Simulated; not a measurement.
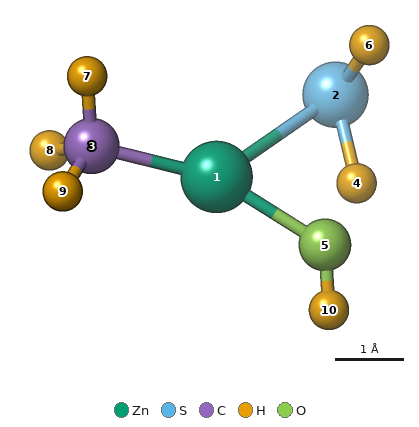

Figure 1. The starting structure (ball-and-stick view, seen at a tilt; atoms are numbered from 1 in the order of the input). Sticks mark near contacts.

**Run report: CH$_{6}$OSZn, molecular dynamics (part 1 of 3)**

- system: CH$_{6}$OSZn
- method: RKS B3LYP-D4/def2-SVP

It belongs to a series of runs on one base structure; here: dynamics from the highest image of the converged band. Figures and captions count atoms from 1; the log counts them from 0 in places.

### The program's output
```
Engine: dft, x86_64-unknown-linux-gnu
Functional definition: B3LYP
  parameter a0 = 0.2
  parameter ax = 0.72
  parameter ac = 0.81
  exchange = (1 - a0 - ax)*slater_x + ax*b88_x + a0*exact_x
  correlation = (1 - ac)*vwn_rpa_c + ac*lyp_c
1126 factors; integrals over basis functions are off by at most 3.8e-4 eV
mean field evaluation 1: about -62415.0018 eV, gradient 7.7e1 eV
mean field evaluation 2: about -62394.0569 eV, gradient 1.3e2 eV
mean field evaluation 4: about -62426.4759 eV, gradient 7.9e0 eV
mean field evaluation 8: about -62426.6687 eV, gradient 3.7e-1 eV
mean field evaluation 16: about -62426.6691 eV, gradient 1.5e-5 eV
mean field -62426.66905667 eV, -2294.1377735167 hartree, gradient 1.5e-5 eV, S^2 0.000000; 0 other end points of the search recorded, 0 dependent functions left out
the calculation of the forces begins
reference -62426.66931092 eV, -2294.1377828601 hartree; 33, 33 occupied and 74, 74 virtual orbitals, 1126 factors
md step     0: t =     0.00 fs  T =   300.0 K  F+E_penalty+E_count = -62426.95001401 eV  E_kin = 0.310224 eV  conserved = -62426.63979001 eV  (28 SCF iters)
these checks for a lower state are left out or cut short: starts, cluster_reference, orbital_swaps, neighbouring_geometries, increment
1126 factors; integrals over basis functions are off by at most 3.8e-4 eV
mean field -62426.65999828 eV, -2294.1374406268 hartree, gradient 1.2e-5 eV, S^2 0.000000; 0 other end points of the search recorded, 0 dependent functions left out
the calculation of the forces begins
reference -62426.66025281 eV, -2294.1374499807 hartree; 33, 33 occupied and 74, 74 virtual orbitals, 1126 factors
md step     1: t =     0.50 fs  T =   291.6 K  F+E_penalty+E_count = -62426.94109069 eV  E_kin = 0.301545 eV  conserved = -62426.63954579 eV  (32 SCF iters, 3 dispersion substeps)
[... from here on the SCF iterations and repeated set-up lines of each step are left out, up to the last step ...]
md step     2: t =     1.00 fs  T =   269.3 K  F+E_penalty+E_count = -62426.91754825 eV  E_kin = 0.278456 eV  conserved = -62426.63909254 eV  (31 SCF iters, 3 dispersion substeps)
md step     3: t =     1.50 fs  T =   239.5 K  F+E_penalty+E_count = -62426.88624794 eV  E_kin = 0.247655 eV  conserved = -62426.63859341 eV  (32 SCF iters, 3 dispersion substeps)
md step     4: t =     2.00 fs  T =   209.6 K  F+E_penalty+E_count = -62426.85494119 eV  E_kin = 0.216767 eV  conserved = -62426.63817371 eV  (32 SCF iters, 3 dispersion substeps)
md step     5: t =     2.50 fs  T =   186.0 K  F+E_penalty+E_count = -62426.83024927 eV  E_kin = 0.192341 eV  conserved = -62426.63790817 eV  (32 SCF iters, 3 dispersion substeps)
md step     6: t =     3.00 fs  T =   172.7 K  F+E_penalty+E_count = -62426.81640734 eV  E_kin = 0.178580 eV  conserved = -62426.63782728 eV  (32 SCF iters, 3 dispersion substeps)
md step     7: t =     3.50 fs  T =   171.0 K  F+E_penalty+E_count = -62426.81472544 eV  E_kin = 0.176798 eV  conserved = -62426.63792787 eV  (32 SCF iters, 3 dispersion substeps)
md step     8: t =     4.00 fs  T =   179.3 K  F+E_penalty+E_count = -62426.82362585 eV  E_kin = 0.185445 eV  conserved = -62426.63818037 eV  (32 SCF iters, 3 dispersion substeps)
md step     9: t =     4.50 fs  T =   194.0 K  F+E_penalty+E_count = -62426.83912003 eV  E_kin = 0.200583 eV  conserved = -62426.63853708 eV  (32 SCF iters, 3 dispersion substeps)
md step    10: t =     5.00 fs  T =   209.5 K  F+E_penalty+E_count = -62426.85560430 eV  E_kin = 0.216669 eV  conserved = -62426.63893569 eV  (32 SCF iters, 3 dispersion substeps)
md step    11: t =     5.50 fs  T =   220.1 K  F+E_penalty+E_count = -62426.86691318 eV  E_kin = 0.227617 eV  conserved = -62426.63929625 eV  (32 SCF iters, 3 dispersion substeps)
md step    12: t =     6.00 fs  T =   220.6 K  F+E_penalty+E_count = -62426.86765176 eV  E_kin = 0.228137 eV  conserved = -62426.63951510 eV  (32 SCF iters, 3 dispersion substeps)
md step    13: t =     6.50 fs  T =   208.3 K  F+E_penalty+E_count = -62426.85484669 eV  E_kin = 0.215372 eV  conserved = -62426.63947491 eV  (32 SCF iters, 3 dispersion substeps)
md step    14: t =     7.00 fs  T =   184.3 K  F+E_penalty+E_count = -62426.82969175 eV  E_kin = 0.190591 eV  conserved = -62426.63910028 eV  (32 SCF iters, 3 dispersion substeps)
md step    15: t =     7.50 fs  T =   154.8 K  F+E_penalty+E_count = -62426.79850761 eV  E_kin = 0.160050 eV  conserved = -62426.63845745 eV  (32 SCF iters, 3 dispersion substeps)
md step    16: t =     8.00 fs  T =   129.3 K  F+E_penalty+E_count = -62426.77149829 eV  E_kin = 0.133687 eV  conserved = -62426.63781105 eV  (32 SCF iters, 3 dispersion substeps)
md step    17: t =     8.50 fs  T =   117.1 K  F+E_penalty+E_count = -62426.75864552 eV  E_kin = 0.121133 eV  conserved = -62426.63751231 eV  (29 SCF iters, 3 dispersion substeps)
md step    18: t =     9.00 fs  T =   122.6 K  F+E_penalty+E_count = -62426.76450384 eV  E_kin = 0.126762 eV  conserved = -62426.63774183 eV  (25 SCF iters, 3 dispersion substeps)
md step    19: t =     9.50 fs  T =   142.4 K  F+E_penalty+E_count = -62426.78557155 eV  E_kin = 0.147218 eV  conserved = -62426.63835312 eV  (32 SCF iters, 3 dispersion substeps)
md step    20: t =    10.00 fs  T =   167.7 K  F+E_penalty+E_count = -62426.81241935 eV  E_kin = 0.173422 eV  conserved = -62426.63899743 eV  (32 SCF iters, 3 dispersion substeps)
md step    21: t =    10.50 fs  T =   189.0 K  F+E_penalty+E_count = -62426.83483791 eV  E_kin = 0.195449 eV  conserved = -62426.63938851 eV  (32 SCF iters, 3 dispersion substeps)
md step    22: t =    11.00 fs  T =   200.0 K  F+E_penalty+E_count = -62426.84623258 eV  E_kin = 0.206786 eV  conserved = -62426.63944651 eV  (32 SCF iters, 3 dispersion substeps)
md step    23: t =    11.50 fs  T =   199.0 K  F+E_penalty+E_count = -62426.84506281 eV  E_kin = 0.205807 eV  conserved = -62426.63925606 eV  (32 SCF iters, 3 dispersion substeps)
md step    24: t =    12.00 fs  T =   188.4 K  F+E_penalty+E_count = -62426.83376847 eV  E_kin = 0.194817 eV  conserved = -62426.63895127 eV  (32 SCF iters, 3 dispersion substeps)
md step    25: t =    12.50 fs  T =   172.3 K  F+E_penalty+E_count = -62426.81680406 eV  E_kin = 0.178168 eV  conserved = -62426.63863593 eV  (32 SCF iters, 3 dispersion substeps)
md step    26: t =    13.00 fs  T =   155.4 K  F+E_penalty+E_count = -62426.79901114 eV  E_kin = 0.160648 eV  conserved = -62426.63836321 eV  (32 SCF iters, 3 dispersion substeps)
md step    27: t =    13.50 fs  T =   141.7 K  F+E_penalty+E_count = -62426.78470237 eV  E_kin = 0.146548 eV  conserved = -62426.63815430 eV  (32 SCF iters, 3 dispersion substeps)
md step    28: t =    14.00 fs  T =   134.6 K  F+E_penalty+E_count = -62426.77723181 eV  E_kin = 0.139206 eV  conserved = -62426.63802548 eV  (32 SCF iters, 3 dispersion substeps)
md step    29: t =    14.50 fs  T =   136.0 K  F+E_penalty+E_count = -62426.77866026 eV  E_kin = 0.140654 eV  conserved = -62426.63800602 eV  (25 SCF iters, 3 dispersion substeps)
md step    30: t =    15.00 fs  T =   146.2 K  F+E_penalty+E_count = -62426.78927716 eV  E_kin = 0.151146 eV  conserved = -62426.63813138 eV  (25 SCF iters, 3 dispersion substeps)
md step    31: t =    15.50 fs  T =   163.1 K  F+E_penalty+E_count = -62426.80708218 eV  E_kin = 0.168666 eV  conserved = -62426.63841618 eV  (25 SCF iters, 3 dispersion substeps)
md step    32: t =    16.00 fs  T =   182.6 K  F+E_penalty+E_count = -62426.82762660 eV  E_kin = 0.188803 eV  conserved = -62426.63882332 eV  (32 SCF iters, 3 dispersion substeps)
md step    33: t =    16.50 fs  T =   198.7 K  F+E_penalty+E_count = -62426.84467151 eV  E_kin = 0.205423 eV  conserved = -62426.63924864 eV  (32 SCF iters, 3 dispersion substeps)
md step    34: t =    17.00 fs  T =   205.3 K  F+E_penalty+E_count = -62426.85187276 eV  E_kin = 0.212339 eV  conserved = -62426.63953418 eV  (32 SCF iters, 3 dispersion substeps)
md step    35: t =    17.50 fs  T =   198.9 K  F+E_penalty+E_count = -62426.84523762 eV  E_kin = 0.205719 eV  conserved = -62426.63951886 eV  (32 SCF iters, 3 dispersion substeps)
md step    36: t =    18.00 fs  T =   180.2 K  F+E_penalty+E_count = -62426.82551861 eV  E_kin = 0.186391 eV  conserved = -62426.63912779 eV  (29 SCF iters, 3 dispersion substeps)
md step    37: t =    18.50 fs  T =   155.4 K  F+E_penalty+E_count = -62426.79917999 eV  E_kin = 0.160712 eV  conserved = -62426.63846749 eV  (32 SCF iters, 3 dispersion substeps)
md step    38: t =    19.00 fs  T =   134.2 K  F+E_penalty+E_count = -62426.77660015 eV  E_kin = 0.138764 eV  conserved = -62426.63783653 eV  (32 SCF iters, 3 dispersion substeps)
md step    39: t =    19.50 fs  T =   125.6 K  F+E_penalty+E_count = -62426.76749124 eV  E_kin = 0.129915 eV  conserved = -62426.63757587 eV  (24 SCF iters, 3 dispersion substeps)
md step    40: t =    20.00 fs  T =   133.5 K  F+E_penalty+E_count = -62426.77583033 eV  E_kin = 0.138003 eV  conserved = -62426.63782749 eV  (24 SCF iters, 3 dispersion substeps)
md step    41: t =    20.50 fs  T =   154.1 K  F+E_penalty+E_count = -62426.79776827 eV  E_kin = 0.159343 eV  conserved = -62426.63842565 eV  (32 SCF iters, 3 dispersion substeps)
md step    42: t =    21.00 fs  T =   178.9 K  F+E_penalty+E_count = -62426.82405080 eV  E_kin = 0.185016 eV  conserved = -62426.63903515 eV  (32 SCF iters, 3 dispersion substeps)
md step    43: t =    21.50 fs  T =   198.8 K  F+E_penalty+E_count = -62426.84500762 eV  E_kin = 0.205620 eV  conserved = -62426.63938795 eV  (32 SCF iters, 3 dispersion substeps)
md step    44: t =    22.00 fs  T =   208.2 K  F+E_penalty+E_count = -62426.85470748 eV  E_kin = 0.215304 eV  conserved = -62426.63940345 eV  (32 SCF iters, 3 dispersion substeps)
md step    45: t =    22.50 fs  T =   206.2 K  F+E_penalty+E_count = -62426.85238435 eV  E_kin = 0.213226 eV  conserved = -62426.63915856 eV  (32 SCF iters, 3 dispersion substeps)
md step    46: t =    23.00 fs  T =   196.0 K  F+E_penalty+E_count = -62426.84143120 eV  E_kin = 0.202635 eV  conserved = -62426.63879580 eV  (32 SCF iters, 3 dispersion substeps)
md step    47: t =    23.50 fs  T =   182.6 K  F+E_penalty+E_count = -62426.82726850 eV  E_kin = 0.188819 eV  conserved = -62426.63844945 eV  (32 SCF iters, 3 dispersion substeps)
md step    48: t =    24.00 fs  T =   171.2 K  F+E_penalty+E_count = -62426.81523718 eV  E_kin = 0.177029 eV  conserved = -62426.63820783 eV  (32 SCF iters, 3 dispersion substeps)
md step    49: t =    24.50 fs  T =   165.4 K  F+E_penalty+E_count = -62426.80915532 eV  E_kin = 0.171052 eV  conserved = -62426.63810348 eV  (25 SCF iters, 3 dispersion substeps)
md step    50: t =    25.00 fs  T =   166.9 K  F+E_penalty+E_count = -62426.81073309 eV  E_kin = 0.172609 eV  conserved = -62426.63812446 eV  (24 SCF iters, 3 dispersion substeps)
md step    51: t =    25.50 fs  T =   175.5 K  F+E_penalty+E_count = -62426.81969594 eV  E_kin = 0.181457 eV  conserved = -62426.63823923 eV  (24 SCF iters, 3 dispersion substeps)
md step    52: t =    26.00 fs  T =   189.4 K  F+E_penalty+E_count = -62426.83424686 eV  E_kin = 0.195826 eV  conserved = -62426.63842135 eV  (32 SCF iters, 3 dispersion substeps)
md step    53: t =    26.50 fs  T =   205.8 K  F+E_penalty+E_count = -62426.85150017 eV  E_kin = 0.212844 eV  conserved = -62426.63865644 eV  (32 SCF iters, 3 dispersion substeps)
md step    54: t =    27.00 fs  T =   221.3 K  F+E_penalty+E_count = -62426.86776656 eV  E_kin = 0.228837 eV  conserved = -62426.63892939 eV  (32 SCF iters, 3 dispersion substeps)
md step    55: t =    27.50 fs  T =   231.8 K  F+E_penalty+E_count = -62426.87888279 eV  E_kin = 0.239686 eV  conserved = -62426.63919668 eV  (32 SCF iters, 3 dispersion substeps)
md step    56: t =    28.00 fs  T =   233.6 K  F+E_penalty+E_count = -62426.88096371 eV  E_kin = 0.241595 eV  conserved = -62426.63936915 eV  (29 SCF iters, 3 dispersion substeps)
md step    57: t =    28.50 fs  T =   224.8 K  F+E_penalty+E_count = -62426.87178998 eV  E_kin = 0.232459 eV  conserved = -62426.63933117 eV  (32 SCF iters, 3 dispersion substeps)
md step    58: t =    29.00 fs  T =   206.4 K  F+E_penalty+E_count = -62426.85248161 eV  E_kin = 0.213466 eV  conserved = -62426.63901600 eV  (32 SCF iters, 3 dispersion substeps)
md step    59: t =    29.50 fs  T =   183.6 K  F+E_penalty+E_count = -62426.82833088 eV  E_kin = 0.189829 eV  conserved = -62426.63850166 eV  (32 SCF iters, 3 dispersion substeps)
md step    60: t =    30.00 fs  T =   163.8 K  F+E_penalty+E_count = -62426.80743775 eV  E_kin = 0.169403 eV  conserved = -62426.63803477 eV  (32 SCF iters, 3 dispersion substeps)
md step    61: t =    30.50 fs  T =   153.8 K  F+E_penalty+E_count = -62426.79695723 eV  E_kin = 0.159065 eV  conserved = -62426.63789248 eV  (32 SCF iters, 3 dispersion substeps)
md step    62: t =    31.00 fs  T =   155.6 K  F+E_penalty+E_count = -62426.79903645 eV  E_kin = 0.160875 eV  conserved = -62426.63816153 eV  (32 SCF iters, 3 dispersion substeps)
md step    63: t =    31.50 fs  T =   165.3 K  F+E_penalty+E_count = -62426.80956257 eV  E_kin = 0.170902 eV  conserved = -62426.63866031 eV  (32 SCF iters, 3 dispersion substeps)
md step    64: t =    32.00 fs  T =   175.7 K  F+E_penalty+E_count = -62426.82080815 eV  E_kin = 0.181713 eV  conserved = -62426.63909466 eV  (32 SCF iters, 3 dispersion substeps)
md step    65: t =    32.50 fs  T =   180.4 K  F+E_penalty+E_count = -62426.82579311 eV  E_kin = 0.186519 eV  conserved = -62426.63927441 eV  (32 SCF iters, 3 dispersion substeps)
md step    66: t =    33.00 fs  T =   176.1 K  F+E_penalty+E_count = -62426.82124895 eV  E_kin = 0.182058 eV  conserved = -62426.63919064 eV  (32 SCF iters, 3 dispersion substeps)
md step    67: t =    33.50 fs  T =   163.4 K  F+E_penalty+E_count = -62426.80795350 eV  E_kin = 0.169008 eV  conserved = -62426.63894547 eV  (32 SCF iters, 3 dispersion substeps)
md step    68: t =    34.00 fs  T =   145.7 K  F+E_penalty+E_count = -62426.78933298 eV  E_kin = 0.150682 eV  conserved = -62426.63865114 eV  (32 SCF iters, 3 dispersion substeps)
md step    69: t =    34.50 fs  T =   127.1 K  F+E_penalty+E_count = -62426.76977849 eV  E_kin = 0.131398 eV  conserved = -62426.63838066 eV  (32 SCF iters, 3 dispersion substeps)
md step    70: t =    35.00 fs  T =   111.5 K  F+E_penalty+E_count = -62426.75346580 eV  E_kin = 0.115296 eV  conserved = -62426.63816976 eV  (25 SCF iters, 3 dispersion substeps)
md step    71: t =    35.50 fs  T =   102.2 K  F+E_penalty+E_count = -62426.74371586 eV  E_kin = 0.105678 eV  conserved = -62426.63803798 eV  (24 SCF iters, 3 dispersion substeps)
md step    72: t =    36.00 fs  T =   101.2 K  F+E_penalty+E_count = -62426.74262056 eV  E_kin = 0.104617 eV  conserved = -62426.63800335 eV  (24 SCF iters, 3 dispersion substeps)
md step    73: t =    36.50 fs  T =   108.9 K  F+E_penalty+E_count = -62426.75072241 eV  E_kin = 0.112638 eV  conserved = -62426.63808449 eV  (24 SCF iters, 3 dispersion substeps)
md step    74: t =    37.00 fs  T =   124.2 K  F+E_penalty+E_count = -62426.76672799 eV  E_kin = 0.128438 eV  conserved = -62426.63828963 eV  (25 SCF iters, 3 dispersion substeps)
md step    75: t =    37.50 fs  T =   143.9 K  F+E_penalty+E_count = -62426.78741344 eV  E_kin = 0.148812 eV  conserved = -62426.63860098 eV  (32 SCF iters, 3 dispersion substeps)
md step    76: t =    38.00 fs  T =   163.4 K  F+E_penalty+E_count = -62426.80796828 eV  E_kin = 0.169010 eV  conserved = -62426.63895793 eV  (29 SCF iters, 3 dispersion substeps)
md step    77: t =    38.50 fs  T =   177.7 K  F+E_penalty+E_count = -62426.82301238 eV  E_kin = 0.183761 eV  conserved = -62426.63925088 eV  (32 SCF iters, 3 dispersion substeps)
md step    78: t =    39.00 fs  T =   182.8 K  F+E_penalty+E_count = -62426.82833439 eV  E_kin = 0.188992 eV  conserved = -62426.63934211 eV  (32 SCF iters, 3 dispersion substeps)
md step    79: t =    39.50 fs  T =   177.8 K  F+E_penalty+E_count = -62426.82296707 eV  E_kin = 0.183836 eV  conserved = -62426.63913116 eV  (32 SCF iters, 3 dispersion substeps)
md step    80: t =    40.00 fs  T =   166.3 K  F+E_penalty+E_count = -62426.81058547 eV  E_kin = 0.171938 eV  conserved = -62426.63864780 eV  (32 SCF iters, 3 dispersion substeps)
md step    81: t =    40.50 fs  T =   155.5 K  F+E_penalty+E_count = -62426.79887072 eV  E_kin = 0.160767 eV  conserved = -62426.63810404 eV  (32 SCF iters, 3 dispersion substeps)
md step    82: t =    41.00 fs  T =   153.2 K  F+E_penalty+E_count = -62426.79620300 eV  E_kin = 0.158393 eV  conserved = -62426.63780966 eV  (32 SCF iters, 3 dispersion substeps)
md step    83: t =    41.50 fs  T =   163.5 K  F+E_penalty+E_count = -62426.80704517 eV  E_kin = 0.169086 eV  conserved = -62426.63795923 eV  (32 SCF iters, 3 dispersion substeps)
md step    84: t =    42.00 fs  T =   184.3 K  F+E_penalty+E_count = -62426.82910400 eV  E_kin = 0.190632 eV  conserved = -62426.63847168 eV  (32 SCF iters, 3 dispersion substeps)
md step    85: t =    42.50 fs  T =   208.4 K  F+E_penalty+E_count = -62426.85453030 eV  E_kin = 0.215478 eV  conserved = -62426.63905235 eV  (32 SCF iters, 3 dispersion substeps)
md step    86: t =    43.00 fs  T =   227.1 K  F+E_penalty+E_count = -62426.87427320 eV  E_kin = 0.234858 eV  conserved = -62426.63941561 eV  (31 SCF iters, 3 dispersion substeps)
md step    87: t =    43.50 fs  T =   234.9 K  F+E_penalty+E_count = -62426.88240831 eV  E_kin = 0.242957 eV  conserved = -62426.63945173 eV  (31 SCF iters, 3 dispersion substeps)
md step    88: t =    44.00 fs  T =   230.9 K  F+E_penalty+E_count = -62426.87794962 eV  E_kin = 0.238720 eV  conserved = -62426.63922925 eV  (32 SCF iters, 3 dispersion substeps)
md step    89: t =    44.50 fs  T =   217.7 K  F+E_penalty+E_count = -62426.86398317 eV  E_kin = 0.225090 eV  conserved = -62426.63889343 eV  (32 SCF iters, 3 dispersion substeps)
md step    90: t =    45.00 fs  T =   200.1 K  F+E_penalty+E_count = -62426.84553216 eV  E_kin = 0.206962 eV  conserved = -62426.63857046 eV  (32 SCF iters, 3 dispersion substeps)
md step    91: t =    45.50 fs  T =   183.0 K  F+E_penalty+E_count = -62426.82759274 eV  E_kin = 0.189264 eV  conserved = -62426.63832832 eV  (32 SCF iters, 3 dispersion substeps)
md step    92: t =    46.00 fs  T =   170.0 K  F+E_penalty+E_count = -62426.81399498 eV  E_kin = 0.175810 eV  conserved = -62426.63818539 eV  (32 SCF iters, 3 dispersion substeps)
md step    93: t =    46.50 fs  T =   163.3 K  F+E_penalty+E_count = -62426.80702778 eV  E_kin = 0.168892 eV  conserved = -62426.63813542 eV  (32 SCF iters, 3 dispersion substeps)
```

Cost: the B3LYP-D4/def2-SVP dynamics run behind this (10 atoms in its input) took 6.3 min on 2 threads of Intel Xeon 6975P-C (Granite Rapids), with a peak memory of 0.27 GiB. Command: `dft run input.yaml --threads 2 --pin off --max-ram 3072MiB --backend cpu --events-out ev --progress --plain --runs-dir out`. The host was shared, so the time is rough. The program was a development build.
